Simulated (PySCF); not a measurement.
# HF/def2-TZVPP run of NaCl (SMILES [Na][Cl])

What is the vertical singlet–triplet gap of NaCl at HF/def2-TZVPP? 

The calculation is run with PySCF 2.14.0.

## Step 1: Starting point

NaCl has 2 atoms, charge 0, and is taken as a singlet. As SMILES, `[Na][Cl]`. Geometry: relaxed at PBE0-D4/def2-TZVP.

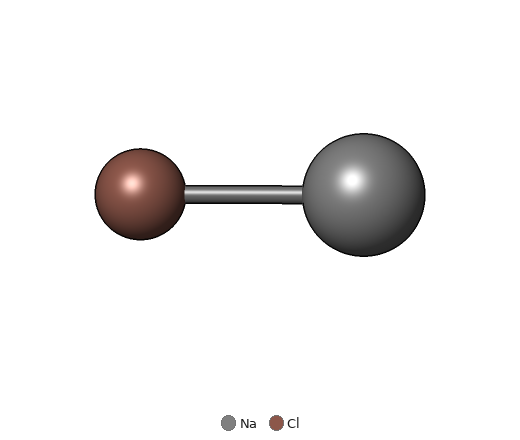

The structure, seen from a chosen angle (sodium grey, chlorine brown).

## Step 2: A single-point energy at HF/def2-TZVPP

File geometry.xyz:

```xyz
2
ClNa
Na    -0.989600     0.304100    -0.517000
Cl     1.019100    -0.364200     0.521000
```

File job.py:

```python
from pyscf import gto

system = gto.M(
    atom='geometry.xyz',
    verbose=3,
    max_memory=1860,
    basis='def2-tzvpp',
)

calc0 = system.RHF()
calc0.conv_tol = 1e-10
calc0.kernel()
if not calc0.converged:
    calc0 = calc0.newton().run(calc0.mo_coeff, calc0.mo_occ)

energy = calc0.e_tot
print('E = %.10f Eh' % energy)
```

Started as:

```console
$ OMP_NUM_THREADS=1 python job.py
```

The program printed:

```text
converged SCF energy = -621.439620152997
E = -621.4396201530 Eh
```

It took 1.3 s on 1 thread of Arm Neoverse V1, shared host; peak memory 0.15 GiB.

## Step 3: The triplet

File input.py:

```python
from pyscf import gto, scf

mol = gto.M(
    atom='''
Na  -0.989600   0.304100  -0.517000
Cl   1.019100  -0.364200   0.521000
''',
    basis='def2-tzvpp',
    max_memory=1860,
    spin=2,
    verbose=3,
)

hf = scf.UHF(mol)
hf.conv_tol = 1e-10
hf.kernel()
if not hf.converged:
    hf = hf.newton().run(hf.mo_coeff, hf.mo_occ)

energy = hf.e_tot
print(f'total energy: {energy:.8f} hartree')
```

Started as:

```console
$ OMP_NUM_THREADS=1 python input.py
```

The program printed:

```text
WARN: HOMO -0.0503992115857699 >= LUMO -0.457326280640412

converged SCF energy = -621.304159707486  <S^2> = 2.009802  2S+1 = 3.0065275
total energy: -621.30415971 hartree
```

Run time: 1.4 s. Hardware: 1 thread of Arm Neoverse V1, shared host; peak memory 0.13 GiB.

## Step 4: Results

Level: HF/def2-TZVPP.

```
                                        quantity          value
                           singlet: total energy  -621.43962 Eh
                          singlet: dipole moment         9.20 D
                            singlet: HOMO energy       -9.58 eV
                            singlet: LUMO energy       -0.45 eV
                          singlet: HOMO–LUMO gap        9.14 eV
                           triplet: total energy  -621.30416 Eh
                          triplet: dipole moment         3.72 D
     triplet: HOMO energy (highest over α and β)       -4.37 eV
      triplet: LUMO energy (lowest over α and β)       -2.50 eV
                                   triplet: ⟨S²⟩          2.010
vertical energy of the triplet above the singlet       3.686 eV
```

At this shape the triplet lies 3.69 eV (85 kcal/mol) above the singlet.
